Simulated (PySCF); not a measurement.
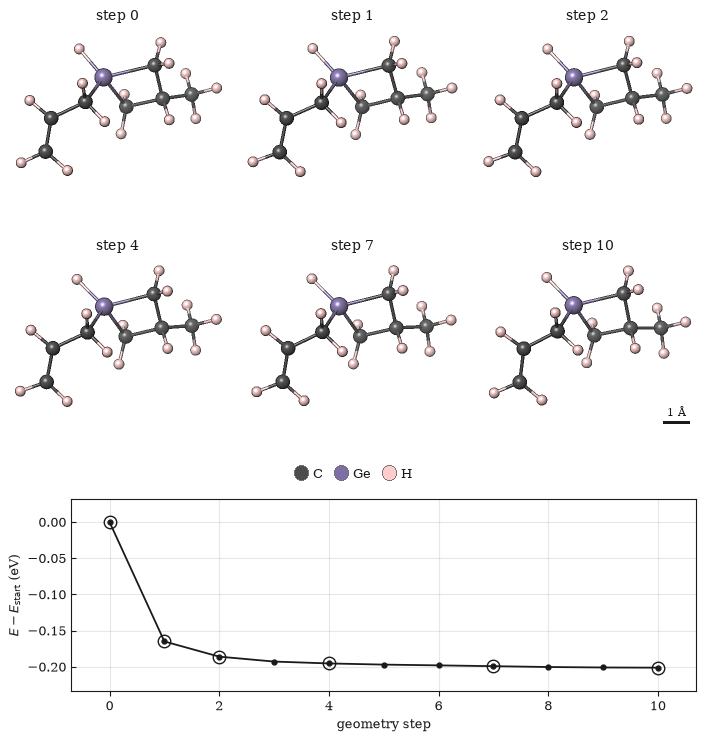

Frames of a relaxation of C$_{7}$H$_{14}$Ge, marked on the history of the run. Style: ball-and-stick. Shown at a tilt.

The start comes from GFN2-xTB. Its atoms were then displaced at random by about 0.01 Å.

Theory: PBE0-D3(BJ)/def2-SVP geometry optimisation, gas phase in PySCF. 

Question: Describe the path.

Answer: The atom that moves furthest after the best rigid fit is an H atom (0.34 Å). Largest moves by element: H 0.34 Å, C 0.23 Å, Ge 0.08 Å. Among the contacts that change: C–Ge 2.029 → 1.977 Å, C–Ge 2.007 → 1.970 Å, Ge–H 1.513 → 1.545 Å, C–H 1.061 → 1.093 Å. Among the angles between lasting bonds that change: C–Ge–H 115.9° → 119.7°, C–Ge–C 116.6° → 113.1°, Ge–C–H 113.2° → 109.8°. After 10 geometry steps the energy has fallen by 0.201 eV. The run took 7.5 min on 1 thread of Arm Neoverse N1, with other jobs on the host. From step 0 to 1: an H atom moves most (0.22 Å), energy −0.165 eV. From step 1 to 2: an H atom moves most (0.07 Å), energy −0.021 eV. From step 2 to 4: an H atom moves most (0.15 Å), energy −0.009 eV. From step 4 to 7: an H atom moves most (0.09 Å), energy −0.004 eV. From step 7 to 10: an H atom moves most (0.15 Å), energy −0.002 eV.

| step | E − E(0), eV |
| --- | --- |
| 0 | 0.0000 |
| 1 | -0.1649 |
| 2 | -0.1859 |
| 3 | -0.1927 |
| 4 | -0.1953 |
| 5 | -0.1969 |
| 6 | -0.1980 |
| 7 | -0.1991 |
| 8 | -0.2002 |
| 9 | -0.2009 |
| 10 | -0.2012 |
